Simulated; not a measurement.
## Molecular dynamics, with input and output: BN₂H₄Cl (part 1 of 5)

BN₂H₄Cl, computed with RKS r2SCANh-D4/def2-SVP.

It belongs to a series of runs on one base structure; here: dynamics from the start.

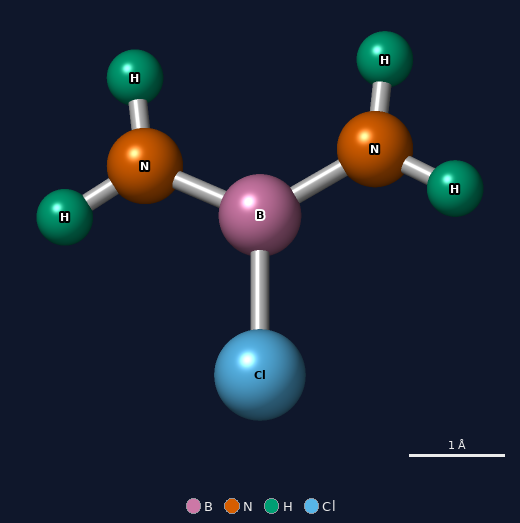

Fig. 1: The structure as given in the input (ball-and-stick view, seen at a tilt). Bond lengths as drawn: B–Cl 1.80 Å, B–N 1.41 Å and H–N 1.01 Å.

## The input
```yaml
crystal:
  periodic: [false, false, false]
  atoms:
    - { symbol: B, position_ang: [-0.087785, 0.083117, 0.053449] }
    - { symbol: "N", position_ang: [-0.017663, -0.099307, 1.446651] }
    - { symbol: H, position_ang: [-0.816349, -0.316916, 2.023489] }
    - { symbol: H, position_ang: [0.851321, -0.018841, 1.951103] }
    - { symbol: Cl, position_ang: [1.439285, 0.470135, -0.815429] }
    - { symbol: "N", position_ang: [-1.265727, -0.015039, -0.709452] }
    - { symbol: H, position_ang: [-2.170499, -0.228319, -0.317148] }
    - { symbol: H, position_ang: [-1.266682, 0.125169, -1.707664] }
basis:
  gaussian: { orbitals: def2-SVP }
hamiltonian:
  xc: r2scanh
  dispersion: d4
md:
  timestep: 0.5
  n_steps: 150
  ensemble: nvt_nose_hoover
  temperature: 1000.0
  initial_velocities: maxwell_boltzmann
  seed: 358369
```

Command:
```bash
dft run input.yaml --threads 2 --pin off --max-ram 3072MiB --backend cpu --events-out ev --progress --plain --runs-dir out
```

## Log
```
Engine: dft, aarch64-unknown-linux-gnu
Functional definition: r2SCANh
  parameter a = 0.1
  parameter k0 = 0.174
  parameter k1 = 0.065
  parameter a1 = 4.9479
  exchange = (1 - a)*r2scan_x(k0 = k0, k1 = k1, a1 = a1) + a*exact_x
  correlation = r2scan_c
878 factors; integrals over basis functions are off by at most 4.5e-4 eV
mean field evaluation 1: about -16229.2006 eV, gradient 6.7e1 eV
mean field evaluation 2: about -16222.0940 eV, gradient 8.6e1 eV
mean field evaluation 4: about -16238.0753 eV, gradient 1.7e0 eV
mean field evaluation 8: about -16238.0997 eV, gradient 3.5e-2 eV
mean field evaluation 16: about -16238.0997 eV, gradient 6.7e-6 eV
mean field -16238.09966457 eV, -596.7391560938 hartree, gradient 6.7e-6 eV, S^2 0.000000; 0 other end points of the search recorded, 0 dependent functions left out
the calculation of the forces begins
reference -16238.09967206 eV, -596.7391563690 hartree; 20, 20 occupied and 60, 60 virtual orbitals, 878 factors
md step     0: t =     0.00 fs  T =  1000.0 K  F+E_penalty+E_count = -16238.13473736 eV  E_kin = 0.775560 eV  conserved = -16237.35917737 eV  (26 SCF iters)
these checks for a lower state are left out or cut short: starts, cluster_reference, orbital_swaps, neighbouring_geometries, increment
878 factors; integrals over basis functions are off by at most 4.4e-4 eV
mean field -16238.07743184 eV, -596.7383390558 hartree, gradient 1.1e-5 eV, S^2 0.000000; 0 other end points of the search recorded, 0 dependent functions left out
the calculation of the forces begins
reference -16238.07743933 eV, -596.7383393313 hartree; 20, 20 occupied and 60, 60 virtual orbitals, 878 factors
md step     1: t =     0.50 fs  T =   972.2 K  F+E_penalty+E_count = -16238.11250251 eV  E_kin = 0.754012 eV  conserved = -16237.35849022 eV  (28 SCF iters)
[... from here on the SCF iterations and repeated set-up lines of each step are left out, up to the last step ...]
md step     2: t =     1.00 fs  T =   898.7 K  F+E_penalty+E_count = -16238.05434356 eV  E_kin = 0.697029 eV  conserved = -16237.35731604 eV  (29 SCF iters)
md step     3: t =     1.50 fs  T =   801.7 K  F+E_penalty+E_count = -16237.97796487 eV  E_kin = 0.621797 eV  conserved = -16237.35617388 eV  (29 SCF iters)
md step     4: t =     2.00 fs  T =   703.9 K  F+E_penalty+E_count = -16237.90123906 eV  E_kin = 0.545911 eV  conserved = -16237.35534345 eV  (29 SCF iters)
md step     5: t =     2.50 fs  T =   622.3 K  F+E_penalty+E_count = -16237.83751780 eV  E_kin = 0.482632 eV  conserved = -16237.35491761 eV  (29 SCF iters)
md step     6: t =     3.00 fs  T =   566.0 K  F+E_penalty+E_count = -16237.79383912 eV  E_kin = 0.438997 eV  conserved = -16237.35489713 eV  (29 SCF iters)
md step     7: t =     3.50 fs  T =   535.8 K  F+E_penalty+E_count = -16237.77072616 eV  E_kin = 0.415558 eV  conserved = -16237.35525402 eV  (29 SCF iters)
md step     8: t =     4.00 fs  T =   524.6 K  F+E_penalty+E_count = -16237.76264967 eV  E_kin = 0.406835 eV  conserved = -16237.35593974 eV  (29 SCF iters)
md step     9: t =     4.50 fs  T =   518.8 K  F+E_penalty+E_count = -16237.75904521 eV  E_kin = 0.402393 eV  conserved = -16237.35682533 eV  (28 SCF iters)
md step    10: t =     5.00 fs  T =   502.1 K  F+E_penalty+E_count = -16237.74676941 eV  E_kin = 0.389410 eV  conserved = -16237.35758940 eV  (28 SCF iters)
md step    11: t =     5.50 fs  T =   461.7 K  F+E_penalty+E_count = -16237.71546261 eV  E_kin = 0.358074 eV  conserved = -16237.35768051 eV  (28 SCF iters)
md step    12: t =     6.00 fs  T =   399.2 K  F+E_penalty+E_count = -16237.66587588 eV  E_kin = 0.309626 eV  conserved = -16237.35660664 eV  (28 SCF iters)
md step    13: t =     6.50 fs  T =   337.9 K  F+E_penalty+E_count = -16237.61631262 eV  E_kin = 0.262096 eV  conserved = -16237.35463843 eV  (28 SCF iters)
md step    14: t =     7.00 fs  T =   315.3 K  F+E_penalty+E_count = -16237.59721783 eV  E_kin = 0.244523 eV  conserved = -16237.35318163 eV  (28 SCF iters)
md step    15: t =     7.50 fs  T =   357.2 K  F+E_penalty+E_count = -16237.63013842 eV  E_kin = 0.277042 eV  conserved = -16237.35365960 eV  (28 SCF iters)
md step    16: t =     8.00 fs  T =   454.5 K  F+E_penalty+E_count = -16237.70764472 eV  E_kin = 0.352495 eV  conserved = -16237.35581531 eV  (28 SCF iters)
md step    17: t =     8.50 fs  T =   567.2 K  F+E_penalty+E_count = -16237.79706723 eV  E_kin = 0.439894 eV  conserved = -16237.35797807 eV  (28 SCF iters)
md step    18: t =     9.00 fs  T =   653.1 K  F+E_penalty+E_count = -16237.86440001 eV  E_kin = 0.506486 eV  conserved = -16237.35889525 eV  (27 SCF iters)
md step    19: t =     9.50 fs  T =   691.2 K  F+E_penalty+E_count = -16237.89341446 eV  E_kin = 0.536066 eV  conserved = -16237.35853374 eV  (28 SCF iters)
md step    20: t =    10.00 fs  T =   685.1 K  F+E_penalty+E_count = -16237.88748893 eV  E_kin = 0.531368 eV  conserved = -16237.35752382 eV  (29 SCF iters)
md step    21: t =    10.50 fs  T =   652.5 K  F+E_penalty+E_count = -16237.86089139 eV  E_kin = 0.506046 eV  conserved = -16237.35646727 eV  (29 SCF iters)
md step    22: t =    11.00 fs  T =   613.3 K  F+E_penalty+E_count = -16237.82954067 eV  E_kin = 0.475682 eV  conserved = -16237.35569715 eV  (29 SCF iters)
md step    23: t =    11.50 fs  T =   583.1 K  F+E_penalty+E_count = -16237.80546183 eV  E_kin = 0.452196 eV  conserved = -16237.35531790 eV  (29 SCF iters)
md step    24: t =    12.00 fs  T =   569.5 K  F+E_penalty+E_count = -16237.79474295 eV  E_kin = 0.441694 eV  conserved = -16237.35531653 eV  (29 SCF iters)
md step    25: t =    12.50 fs  T =   572.9 K  F+E_penalty+E_count = -16237.79747041 eV  E_kin = 0.444313 eV  conserved = -16237.35564718 eV  (29 SCF iters)
md step    26: t =    13.00 fs  T =   586.5 K  F+E_penalty+E_count = -16237.80837382 eV  E_kin = 0.454834 eV  conserved = -16237.35626578 eV  (29 SCF iters)
md step    27: t =    13.50 fs  T =   597.7 K  F+E_penalty+E_count = -16237.81766397 eV  E_kin = 0.463541 eV  conserved = -16237.35709925 eV  (29 SCF iters)
md step    28: t =    14.00 fs  T =   590.3 K  F+E_penalty+E_count = -16237.81251011 eV  E_kin = 0.457791 eV  conserved = -16237.35795596 eV  (28 SCF iters)
md step    29: t =    14.50 fs  T =   548.6 K  F+E_penalty+E_count = -16237.78043672 eV  E_kin = 0.425502 eV  conserved = -16237.35843123 eV  (29 SCF iters)
md step    30: t =    15.00 fs  T =   466.1 K  F+E_penalty+E_count = -16237.71575134 eV  E_kin = 0.361506 eV  conserved = -16237.35798185 eV  (29 SCF iters)
md step    31: t =    15.50 fs  T =   354.5 K  F+E_penalty+E_count = -16237.62738460 eV  E_kin = 0.274945 eV  conserved = -16237.35637880 eV  (29 SCF iters)
md step    32: t =    16.00 fs  T =   246.2 K  F+E_penalty+E_count = -16237.54119817 eV  E_kin = 0.190952 eV  conserved = -16237.35434191 eV  (30 SCF iters)
md step    33: t =    16.50 fs  T =   179.5 K  F+E_penalty+E_count = -16237.48835635 eV  E_kin = 0.139205 eV  conserved = -16237.35336381 eV  (30 SCF iters)
md step    34: t =    17.00 fs  T =   172.3 K  F+E_penalty+E_count = -16237.48356161 eV  E_kin = 0.133629 eV  conserved = -16237.35424687 eV  (30 SCF iters)
md step    35: t =    17.50 fs  T =   208.9 K  F+E_penalty+E_count = -16237.51371801 eV  E_kin = 0.162029 eV  conserved = -16237.35612005 eV  (30 SCF iters)
md step    36: t =    18.00 fs  T =   254.4 K  F+E_penalty+E_count = -16237.55017567 eV  E_kin = 0.197272 eV  conserved = -16237.35748445 eV  (30 SCF iters)
md step    37: t =    18.50 fs  T =   280.6 K  F+E_penalty+E_count = -16237.57057242 eV  E_kin = 0.217648 eV  conserved = -16237.35768645 eV  (26 SCF iters)
md step    38: t =    19.00 fs  T =   280.4 K  F+E_penalty+E_count = -16237.56953376 eV  E_kin = 0.217443 eV  conserved = -16237.35704974 eV  (29 SCF iters)
md step    39: t =    19.50 fs  T =   263.0 K  F+E_penalty+E_count = -16237.55498553 eV  E_kin = 0.203955 eV  conserved = -16237.35618799 eV  (29 SCF iters)
md step    40: t =    20.00 fs  T =   243.9 K  F+E_penalty+E_count = -16237.53928514 eV  E_kin = 0.189127 eV  conserved = -16237.35550928 eV  (28 SCF iters)
md step    41: t =    20.50 fs  T =   236.1 K  F+E_penalty+E_count = -16237.53273872 eV  E_kin = 0.183139 eV  conserved = -16237.35514027 eV  (28 SCF iters)
md step    42: t =    21.00 fs  T =   247.4 K  F+E_penalty+E_count = -16237.54119933 eV  E_kin = 0.191889 eV  conserved = -16237.35504955 eV  (28 SCF iters)
md step    43: t =    21.50 fs  T =   279.8 K  F+E_penalty+E_count = -16237.56619842 eV  E_kin = 0.216985 eV  conserved = -16237.35517768 eV  (28 SCF iters)
md step    44: t =    22.00 fs  T =   330.6 K  F+E_penalty+E_count = -16237.60570497 eV  E_kin = 0.256435 eV  conserved = -16237.35550239 eV  (29 SCF iters)
md step    45: t =    22.50 fs  T =   393.3 K  F+E_penalty+E_count = -16237.65448925 eV  E_kin = 0.305017 eV  conserved = -16237.35603320 eV  (29 SCF iters)
md step    46: t =    23.00 fs  T =   456.9 K  F+E_penalty+E_count = -16237.70414070 eV  E_kin = 0.354349 eV  conserved = -16237.35674957 eV  (29 SCF iters)
md step    47: t =    23.50 fs  T =   507.5 K  F+E_penalty+E_count = -16237.74366020 eV  E_kin = 0.393573 eV  conserved = -16237.35750497 eV  (29 SCF iters)
md step    48: t =    24.00 fs  T =   531.2 K  F+E_penalty+E_count = -16237.76199310 eV  E_kin = 0.411955 eV  conserved = -16237.35796116 eV  (29 SCF iters)
md step    49: t =    24.50 fs  T =   521.0 K  F+E_penalty+E_count = -16237.75327776 eV  E_kin = 0.404041 eV  conserved = -16237.35768348 eV  (29 SCF iters)
md step    50: t =    25.00 fs  T =   484.1 K  F+E_penalty+E_count = -16237.72304189 eV  E_kin = 0.375474 eV  conserved = -16237.35652369 eV  (29 SCF iters)
md step    51: t =    25.50 fs  T =   443.6 K  F+E_penalty+E_count = -16237.68963010 eV  E_kin = 0.344000 eV  conserved = -16237.35506551 eV  (29 SCF iters)
md step    52: t =    26.00 fs  T =   426.2 K  F+E_penalty+E_count = -16237.67505687 eV  E_kin = 0.330546 eV  conserved = -16237.35440593 eV  (29 SCF iters)
md step    53: t =    26.50 fs  T =   444.1 K  F+E_penalty+E_count = -16237.68916670 eV  E_kin = 0.344448 eV  conserved = -16237.35508428 eV  (29 SCF iters)
md step    54: t =    27.00 fs  T =   485.4 K  F+E_penalty+E_count = -16237.72202400 eV  E_kin = 0.376451 eV  conserved = -16237.35645186 eV  (29 SCF iters)
md step    55: t =    27.50 fs  T =   524.8 K  F+E_penalty+E_count = -16237.75299746 eV  E_kin = 0.407011 eV  conserved = -16237.35743294 eV  (29 SCF iters)
md step    56: t =    28.00 fs  T =   542.7 K  F+E_penalty+E_count = -16237.76636025 eV  E_kin = 0.420867 eV  conserved = -16237.35755112 eV  (26 SCF iters)
md step    57: t =    28.50 fs  T =   534.6 K  F+E_penalty+E_count = -16237.75899566 eV  E_kin = 0.414651 eV  conserved = -16237.35702911 eV  (28 SCF iters)
md step    58: t =    29.00 fs  T =   509.1 K  F+E_penalty+E_count = -16237.73787263 eV  E_kin = 0.394868 eV  conserved = -16237.35630686 eV  (29 SCF iters)
md step    59: t =    29.50 fs  T =   479.6 K  F+E_penalty+E_count = -16237.71371498 eV  E_kin = 0.371930 eV  conserved = -16237.35568314 eV  (29 SCF iters)
md step    60: t =    30.00 fs  T =   458.3 K  F+E_penalty+E_count = -16237.69625789 eV  E_kin = 0.355463 eV  conserved = -16237.35526768 eV  (29 SCF iters)
md step    61: t =    30.50 fs  T =   454.1 K  F+E_penalty+E_count = -16237.69221210 eV  E_kin = 0.352178 eV  conserved = -16237.35507677 eV  (29 SCF iters)
md step    62: t =    31.00 fs  T =   470.9 K  F+E_penalty+E_count = -16237.70472914 eV  E_kin = 0.365236 eV  conserved = -16237.35512391 eV  (29 SCF iters)
md step    63: t =    31.50 fs  T =   507.9 K  F+E_penalty+E_count = -16237.73307869 eV  E_kin = 0.393898 eV  conserved = -16237.35544495 eV  (29 SCF iters)
md step    64: t =    32.00 fs  T =   558.4 K  F+E_penalty+E_count = -16237.77215997 eV  E_kin = 0.433070 eV  conserved = -16237.35605455 eV  (29 SCF iters)
md step    65: t =    32.50 fs  T =   610.4 K  F+E_penalty+E_count = -16237.81249224 eV  E_kin = 0.473384 eV  conserved = -16237.35685233 eV  (29 SCF iters)
md step    66: t =    33.00 fs  T =   648.7 K  F+E_penalty+E_count = -16237.84206477 eV  E_kin = 0.503135 eV  conserved = -16237.35752418 eV  (29 SCF iters)
md step    67: t =    33.50 fs  T =   661.8 K  F+E_penalty+E_count = -16237.85132878 eV  E_kin = 0.513246 eV  conserved = -16237.35757272 eV  (29 SCF iters)
md step    68: t =    34.00 fs  T =   650.1 K  F+E_penalty+E_count = -16237.84047455 eV  E_kin = 0.504202 eV  conserved = -16237.35666813 eV  (29 SCF iters)
md step    69: t =    34.50 fs  T =   631.3 K  F+E_penalty+E_count = -16237.82357375 eV  E_kin = 0.489642 eV  conserved = -16237.35522268 eV  (29 SCF iters)
md step    70: t =    35.00 fs  T =   631.2 K  F+E_penalty+E_count = -16237.82178639 eV  E_kin = 0.489551 eV  conserved = -16237.35441794 eV  (29 SCF iters)
md step    71: t =    35.50 fs  T =   663.2 K  F+E_penalty+E_count = -16237.84634129 eV  E_kin = 0.514381 eV  conserved = -16237.35506832 eV  (29 SCF iters)
md step    72: t =    36.00 fs  T =   715.4 K  F+E_penalty+E_count = -16237.88730924 eV  E_kin = 0.554835 eV  conserved = -16237.35657858 eV  (29 SCF iters)
md step    73: t =    36.50 fs  T =   760.1 K  F+E_penalty+E_count = -16237.92197995 eV  E_kin = 0.589527 eV  conserved = -16237.35763261 eV  (28 SCF iters)
md step    74: t =    37.00 fs  T =   776.6 K  F+E_penalty+E_count = -16237.93361876 eV  E_kin = 0.602322 eV  conserved = -16237.35760542 eV  (27 SCF iters)
md step    75: t =    37.50 fs  T =   763.0 K  F+E_penalty+E_count = -16237.92119586 eV  E_kin = 0.591786 eV  conserved = -16237.35685830 eV  (29 SCF iters)
md step    76: t =    38.00 fs  T =   731.8 K  F+E_penalty+E_count = -16237.89501688 eV  E_kin = 0.567530 eV  conserved = -16237.35605090 eV  (29 SCF iters)
md step    77: t =    38.50 fs  T =   698.0 K  F+E_penalty+E_count = -16237.86727369 eV  E_kin = 0.541362 eV  conserved = -16237.35555111 eV  (29 SCF iters)
md step    78: t =    39.00 fs  T =   672.4 K  F+E_penalty+E_count = -16237.84619590 eV  E_kin = 0.521507 eV  conserved = -16237.35536935 eV  (29 SCF iters)
md step    79: t =    39.50 fs  T =   659.7 K  F+E_penalty+E_count = -16237.83533949 eV  E_kin = 0.511662 eV  conserved = -16237.35537931 eV  (28 SCF iters)
md step    80: t =    40.00 fs  T =   660.6 K  F+E_penalty+E_count = -16237.83510645 eV  E_kin = 0.512321 eV  conserved = -16237.35551022 eV  (28 SCF iters)
md step    81: t =    40.50 fs  T =   672.7 K  F+E_penalty+E_count = -16237.84372544 eV  E_kin = 0.521712 eV  conserved = -16237.35578146 eV  (29 SCF iters)
md step    82: t =    41.00 fs  T =   690.7 K  F+E_penalty+E_count = -16237.85707042 eV  E_kin = 0.535688 eV  conserved = -16237.35622770 eV  (29 SCF iters)
md step    83: t =    41.50 fs  T =   706.0 K  F+E_penalty+E_count = -16237.86835580 eV  E_kin = 0.547524 eV  conserved = -16237.35679062 eV  (29 SCF iters)
md step    84: t =    42.00 fs  T =   708.1 K  F+E_penalty+E_count = -16237.86928528 eV  E_kin = 0.549141 eV  conserved = -16237.35724126 eV  (29 SCF iters)
md step    85: t =    42.50 fs  T =   689.4 K  F+E_penalty+E_count = -16237.85367254 eV  E_kin = 0.534674 eV  conserved = -16237.35722878 eV  (29 SCF iters)
md step    86: t =    43.00 fs  T =   651.6 K  F+E_penalty+E_count = -16237.82256353 eV  E_kin = 0.505339 eV  conserved = -16237.35655257 eV  (29 SCF iters)
md step    87: t =    43.50 fs  T =   608.0 K  F+E_penalty+E_count = -16237.78670090 eV  E_kin = 0.471530 eV  conserved = -16237.35554056 eV  (29 SCF iters)
md step    88: t =    44.00 fs  T =   577.1 K  F+E_penalty+E_count = -16237.76122085 eV  E_kin = 0.447578 eV  conserved = -16237.35500339 eV  (29 SCF iters)
md step    89: t =    44.50 fs  T =   568.3 K  F+E_penalty+E_count = -16237.75389015 eV  E_kin = 0.440763 eV  conserved = -16237.35545619 eV  (29 SCF iters)
md step    90: t =    45.00 fs  T =   573.5 K  F+E_penalty+E_count = -16237.75790104 eV  E_kin = 0.444747 eV  conserved = -16237.35645966 eV  (29 SCF iters)
md step    91: t =    45.50 fs  T =   574.1 K  F+E_penalty+E_count = -16237.75807355 eV  E_kin = 0.445281 eV  conserved = -16237.35709016 eV  (29 SCF iters)
md step    92: t =    46.00 fs  T =   557.6 K  F+E_penalty+E_count = -16237.74407373 eV  E_kin = 0.432445 eV  conserved = -16237.35691680 eV  (29 SCF iters)
md step    93: t =    46.50 fs  T =   525.0 K  F+E_penalty+E_count = -16237.71714425 eV  E_kin = 0.407149 eV  conserved = -16237.35624117 eV  (26 SCF iters)
md step    94: t =    47.00 fs  T =   487.3 K  F+E_penalty+E_count = -16237.68636642 eV  E_kin = 0.377923 eV  conserved = -16237.35559556 eV  (29 SCF iters)
md step    95: t =    47.50 fs  T =   456.2 K  F+E_penalty+E_count = -16237.66108332 eV  E_kin = 0.353837 eV  conserved = -16237.35525391 eV  (29 SCF iters)
md step    96: t =    48.00 fs  T =   438.7 K  F+E_penalty+E_count = -16237.64657172 eV  E_kin = 0.340229 eV  conserved = -16237.35517246 eV  (28 SCF iters)
md step    97: t =    48.50 fs  T =   436.7 K  F+E_penalty+E_count = -16237.64425955 eV  E_kin = 0.338701 eV  conserved = -16237.35520408 eV  (28 SCF iters)
md step    98: t =    49.00 fs  T =   449.8 K  F+E_penalty+E_count = -16237.65368112 eV  E_kin = 0.348884 eV  conserved = -16237.35527867 eV  (29 SCF iters)
md step    99: t =    49.50 fs  T =   476.4 K  F+E_penalty+E_count = -16237.67350686 eV  E_kin = 0.369439 eV  conserved = -16237.35543592 eV  (29 SCF iters)
md step   100: t =    50.00 fs  T =   512.7 K  F+E_penalty+E_count = -16237.70105161 eV  E_kin = 0.397622 eV  conserved = -16237.35575506 eV  (29 SCF iters)
md step   101: t =    50.50 fs  T =   552.3 K  F+E_penalty+E_count = -16237.73122685 eV  E_kin = 0.428334 eV  conserved = -16237.35626021 eV  (29 SCF iters)
md step   102: t =    51.00 fs  T =   585.4 K  F+E_penalty+E_count = -16237.75636143 eV  E_kin = 0.454018 eV  conserved = -16237.35683727 eV  (29 SCF iters)
md step   103: t =    51.50 fs  T =   601.6 K  F+E_penalty+E_count = -16237.76810787 eV  E_kin = 0.466582 eV  conserved = -16237.35720523 eV  (29 SCF iters)
```

Run time: the r2SCANh-D4/def2-SVP dynamics run behind this (8 atoms in its input) took 4.8 min on 2 threads of Arm Neoverse V2, with a peak memory of 0.17 GiB. The host was shared, and the program was a development build.
